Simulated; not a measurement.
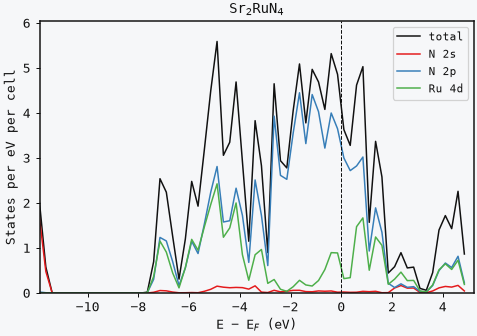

Simulated data, not a measurement (program: the program).

Density of states. Energies are counted from the Fermi level. The partial curves are projected on Löwdin-orthogonalised atomic shells.

This input was run:

```
crystal:
  lattice:
    - [0.0, 3.888355, 0.0]
    - [3.888355, 0.0, 0.0]
    - [1.944178, 1.944178, -6.398519]
  atoms:
    - { symbol: Sr, position: [0.3526, 0.3526, 0.2948] }
    - { symbol: Sr, position: [0.6474, 0.6474, 0.7052] }
    - { symbol: Ru, position: [0.0, 0.0, 0.0], spin: 2, spin_axis: [0.0, 1.0, 0.0] }
    - { symbol: "N", position: [0.5, 0.0, 0.0] }
    - { symbol: "N", position: [0.0, 0.5, 0.0] }
    - { symbol: "N", position: [0.1625, 0.1625, 0.675] }
    - { symbol: "N", position: [0.8375, 0.8375, 0.325] }
kpoints:
  mp_grid: { grid: [5, 5, 3], shift: [0.0, 0.0, 0.0] }
  band_path:
    path:
      - [0.0, 0.0, 0.0]
      - [0.5, 0.5, 0.5]
      - [0.5, 0.5, 0.25]
      - [0.0, 0.5, 0.0]
      - [0.0, 0.0, 0.0]
      - [0.0, 0.0, -0.5]
      - [0.0, 0.45383818, -0.27308091]
    npoints: 8
magnetization:
  noncollinear: true
  spin_orbit: true
scf:
  occupations: { method: fermi_dirac }
  lower_state_search: "off"
  max_iter: 200
hamiltonian:
  pseudopotentials: { kind: paw_fr }
  xc: r2scan
basis:
  ecutwfc: 500
  fft_grid_basis: typed
output:
  forces: true
  stress: true
  eigenvalues: true
  bader: true
  populations: true
  elf: true
  write_potential: true
  volumetric_format: npy
  dos:
    e_range: [-12, 8]
    de: 0.05
    projected: { site_lists: { "N": ["N"], Ru: [Ru], Sr: [Sr] } }
    method: { smearing: { sigma: 0.1, scheme: gaussian } }
checkpoint:
  read: saved_state
```

Metal or insulator, and how many states lie at the Fermi level?

Answer. It is a metal. The density of states at the Fermi level is about 4.2 per eV and cell (mean within 0.25 eV), or 0.61 per atom.

What carries the states at the Fermi level?

Answer. By projected weight, the states within 0.3 eV of the Fermi level are N 2p (80 %) and Ru 4d (15 %).

The run is magnetic, with a net spin moment of 3.0 μB a cell, so time reversal doesn't pair the spinor levels. The structure was built from a prototype or by substitution, so it need not be a known phase. The atoms aren't at rest in this cell (largest force 0.6 eV/Å), so the relaxed material can differ.

The run behind this (7 atoms in its input) needed 1.9 min of wall time on 4 threads (processor not recorded). The program was a development build.
